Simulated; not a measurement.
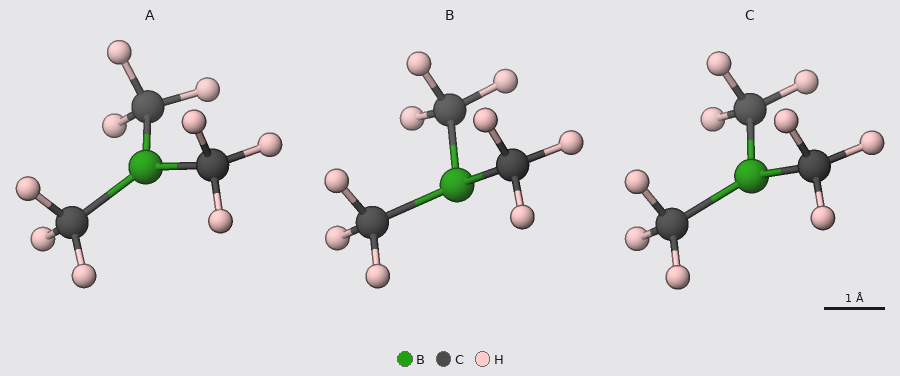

3 geometries from one relaxation of C3H9B, in shuffled order. A ball-and-stick model, seen from a free direction.



Computed with an electronic-structure code, RKS PBE0-D4/def2-TZVP. Set-up: force threshold 0.005 eV/Å; at most 200 steps.

Q: Put them in the order of the run, from the start to the converged end.

A: B, C, A. They are steps 0, 1, 6, at +75.6 kJ/mol, +16.3 kJ/mol relative to the last. The B atom moves most after the best rigid fit: 0.40 Å. Largest moves by element: B 0.40 Å, H 0.26 Å, C 0.07 Å. Some distances before and after: B–C 1.642 → 1.570 Å, B–C 1.608 → 1.570 Å, C–H 1.093 → 1.101 Å. Among the angles between lasting bonds that change: C–B–C 112.3° → 119.8°, C–B–C 115.2° → 119.9°, B–C–H 110.9° → 106.7°. After 6 geometry steps the energy has fallen by 75.6 kJ/mol. Largest force component: 4.7 eV/Å at the start, 0.00094 eV/Å at the end. The run took about 9 s of wall time on a shared GPU.

Hardware used: one NVIDIA H100 GPU, with 4 threads of AMD EPYC 7R13. The host and GPU were shared with other jobs. The program was a development build.
